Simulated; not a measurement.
Single-point calculation, with input and output: YIn$_{3}$

System: YIn$_{3}$ (Pm-3m, 4 atoms in the cell).
Method: DFT, PBEsol, plane waves, PAW, no spin polarisation.

The structure was built on a prototype by a generator; it need not be a known phase.

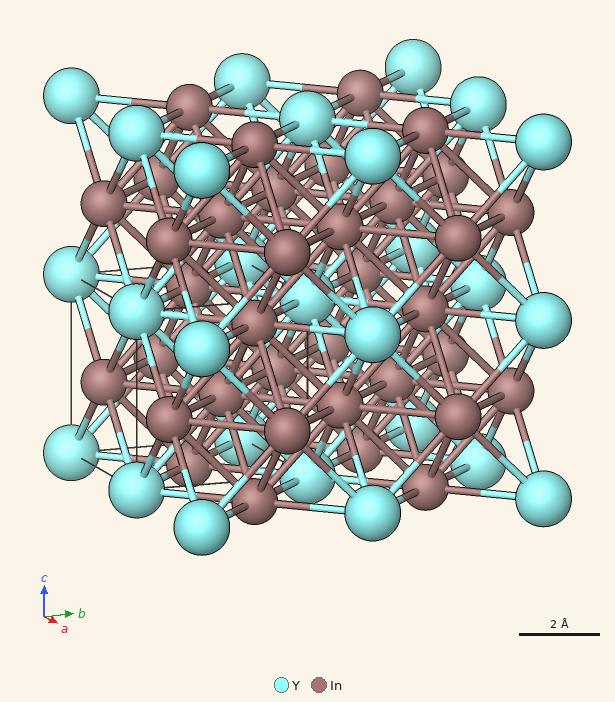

Figure 1. The structure as given in the input (ball-and-stick view of the cell of the calculation, repeated 2 × 2 × 2, seen slightly off an axis). An atom can appear more than once, as a periodic image. Near neighbours in the periodic cell (some may lie outside the picture): Y has 12 In at 3.25 Å; In has 8 In at 3.25 Å and 4 Y at 3.25 Å.

Input:
```yaml
crystal:
  lattice:
    - [4.6, 0.0, 0.0]
    - [0.0, 4.6, 0.0]
    - [0.0, 0.0, 4.6]
  atoms:
    - { symbol: "Y", position: [0.0, 0.0, 0.0] }
    - { symbol: In, position: [0.0, 0.5, 0.5] }
    - { symbol: In, position: [0.5, 0.5, 0.0] }
    - { symbol: In, position: [0.5, 0.0, 0.5] }
basis:
  ecutwfc: 420
  ecutrho_ratio: 4
kpoints:
  mp_grid: { grid: [6, 6, 6] }
hamiltonian:
  xc: pbesol
scf:
  occupations: { method: gaussian, width: 0.05 }
  initial_density: { chi_scale: 0.3 }
output:
  forces: true
  stress: true
```

Machine: 4 threads of Arm Neoverse V1, 24 GiB of memory available, shared host.

Command:
```bash
dft run input.yaml --threads 4 --pin off --max-ram 9216MiB --backend cpu --events-out ev --progress --plain --runs-dir out
```

What the program printed:
```
Engine: dft, aarch64-unknown-linux-gnu
Pseudopotentials: kind: paw
Pseudopotential: Y, paw, valence charge 11, recommended cutoff 420 eV (normal), Y.paw
Pseudopotential: In, paw, valence charge 13, recommended cutoff 420 eV (normal), In.paw
Functional definition: PBEsol
  exchange = pbesol_x
  correlation = pbesol_c
Crystal: 4 atoms, lattice volume = 97.336 Å³
Basis set: ecut = 420 eV, 1935 PW (Γ), exchange–correlation on 64×64×64 points (8 copies of the dense FFT grid, shifted against one another)
Bands: 29, of which v1, the nominal top of the filled ones, is band 25 counted from 1 (24 counted from 0)
Symmetry: 48 space group operations
Space group: Pm-3m (ITA 221), of the structure as read, at distance tolerance 4.6e-5 Å
k-points: 20 of 216
Non-local potential: Y, projectors of the file, l = 0: 3, l = 1: 2, l = 2: 2, l = 3: 1
Non-local potential: In, projectors of the file, l = 0: 2, l = 1: 2, l = 2: 2, l = 3: 2
PAW form: soft (Blöchl's): semilocal exchange-correlation on the pseudo side does not see the compensation charge
PAW frozen core: Y, regenerated for the run's functional, and the local potential with it (the file was generated under x = pbe(κ = 0.804, μ = 0.2195149727645171), c = pbe(β = 0.06672455060314922))
PAW frozen core: In, regenerated for the run's functional, and the local potential with it (the file was generated under x = pbe(κ = 0.804, μ = 0.2195149727645171), c = pbe(β = 0.06672455060314922))
PAW one-centre angular grid: Y, 590 points (default); XC on 64 Gauss nodes
PAW one-centre angular grid: In, 590 points (default); XC on 64 Gauss nodes
Initial density: superposition of atomic densities (chi_scale 0.3, normalization cell, long waves kept (reshape's long-wave potential 0.00 eV rms))
Initial wavefunctions: pseudopotential atomic-orbital guess
Functional: x = pbesol(κ = 0.804, μ = 0.12345679012345678), c = pbesol(β = 0.046)
SCF iter   1: F=—  HF=-20378.839472 eV  |F-HF|=—  |Δ(HF+E_count)|=         —  Δρ=8.77e-2  dr2=2.50e1  ethr=3.10e-3  ⟨swp⟩=6.2  Hψ=2200  notcnv=0
preconditioner: auto → Resta (q_TF=auto, 2.442 Å⁻¹)  ε∞=5.5  [insulator: Δε(μ)=0.118 eV  Ē_g=12.279 eV  σ=0.050 eV  W_gap=0.79  n_scr=26 (ndim 8)  ℏωp=26.1 eV  f_vac=0.000  D(μ)=0.95/eV (n_scr^D=0)  ε∞_Penn≈5.5]
SCF iter   2: F=—  HF=-20373.492212 eV  |F-HF|=—  |Δ(HF+E_count)|=    5.35e0  Δρ=1.94e-2  dr2=6.91e-1  ethr=3.10e-3  ⟨swp⟩=3.7  Hψ=1424  notcnv=0
SCF iter   3: F=—  HF=-20373.328664 eV  |F-HF|=—  |Δ(HF+E_count)|=   1.64e-1  Δρ=1.04e-2  dr2=1.38e-1  ethr=1.38e-3  ⟨swp⟩=2.1  Hψ=817  notcnv=0  defer=1
SCF iter   4: F=—  HF=-20373.287345 eV  |F-HF|=—  |Δ(HF+E_count)|=   4.13e-2  Δρ=1.47e-3  dr2=4.95e-3  ethr=2.76e-4  ⟨swp⟩=3.8  Hψ=1141  notcnv=0  defer=1
SCF iter   5: F=—  HF=-20373.286241 eV  |F-HF|=—  |Δ(HF+E_count)|=   1.10e-3  Δρ=5.95e-4  dr2=5.62e-4  ethr=9.89e-6  ⟨swp⟩=2.0  Hψ=695  notcnv=0  defer=1
SCF iter   6: F=—  HF=-20373.286105 eV  |F-HF|=—  |Δ(HF+E_count)|=   1.37e-4  Δρ=5.82e-5  dr2=8.85e-6  ethr=1.12e-6  ⟨swp⟩=2.0  Hψ=918  notcnv=0  defer=1
SCF iter   7: F=—  HF=-20373.286102 eV  |F-HF|=—  |Δ(HF+E_count)|=   2.53e-6  Δρ=1.49e-5  dr2=3.84e-7  ethr=1.77e-8  ⟨swp⟩=2.0  Hψ=1027  notcnv=0  defer=1
SCF iter   8: F=-20373.286102 eV  HF=-20373.286102 eV  |F-HF|=4.61e-9  |Δ(HF+E_count)|=   5.79e-8  Δρ=2.70e-6  dr2=8.91e-9  ethr=2.00e-10  ⟨swp⟩=4.8  Hψ=2050  notcnv=0
SCF 1 converged in 8 iterations: F = -20373.286102 eV  dr2 = 8.91e-9
  greatest PAW one-centre occupation: 0.992 electrons in one spin orbital (limit 2), on the Y atom at site 0 (counted from 0), in its partial waves of l = 0
SCF converged after 8 iterations
Free energy (F): -20373.286102 eV
Harris-Foulkes:  -20373.286102 eV  (|F-HF|=4.61e-9)
Internal energy: -20373.284674 eV  (E = F + TS)
E sigma→0 (E₀):  -20373.285388 eV
Entropy (-TS):   -0.001428 eV (-0.357 meV/atom)
Fermi energy:    11.699155 eV
--- Per-component energies (eV) ---
  E_band       = -114.202792
  E_kinetic    = 1035.995290
  E_local      = -3617.111534  (includes V_loc(G=0)·N_el)
  E_nonlocal   = 1153.396451
  E_hartree    = 1386.125521
  E_xc         = -815.546167
  E_vxc        = -502.138503  (∫ρ·V_xc dr)
  E_paw        = -15021.332676  (= ΣΔE_a)
  E_vpaw       = -956.595711  (= ΣTr[D̂ρ^β])
  E_aug_tail   = 0.000079  (compensation charges beyond the density's cutoff)
  E_ewald      = -4495.668119
  E_core_change = 0.856480  (= ΣΔE_core)
  E_smearing   = -0.001428  (= −TS)
  E_closure    = 0.000000  (closes the sum)
  Σ components = -20373.286102   (vs F -20373.286102, Δ=0.00e0)
--- Forces (eV/Å), atoms counted from 1 ---
  atom   1  Y     -0.00000000     0.00000000     0.00000000
  atom   2  In     0.00000000    -0.00000000    -0.00000000
  atom   3  In     0.00000000     0.00000000    -0.00000000
  atom   4  In     0.00000000    -0.00000000    -0.00000000
  max |Σ_I F_I| component: 9.03e-29 eV/Å
--- Stress (GPa, compression-positive) ---
       -1.483717       0.000000       0.000000
       -0.000000      -1.483717      -0.000000
        0.000000      -0.000000      -1.483717
  P = ⅓ Tr σ = -1.4837 GPa (-14.837 kbar)
```

Summary:

- outcome: converged
- space group (tolerance 0.01 Å): Pm-3m (221)
- electrons treated: 50
- free energy: −20373.2861 eV
- Fermi energy: 11.699 eV
- pressure: −1.48 GPa
- largest force (length of the vector): under 0.001 eV/Å
- wall time: 1.2 s (CPU time 4.2 s)
- peak memory: 0.4 GiB

Settings chosen away from the usual ones: kpoints.mp_grid.grid = [6, 6, 6], scf.initial_density.chi_scale = 0.3. These settings are looser than, or depart from, a standard set-up, so the numbers are not reference values for this system.
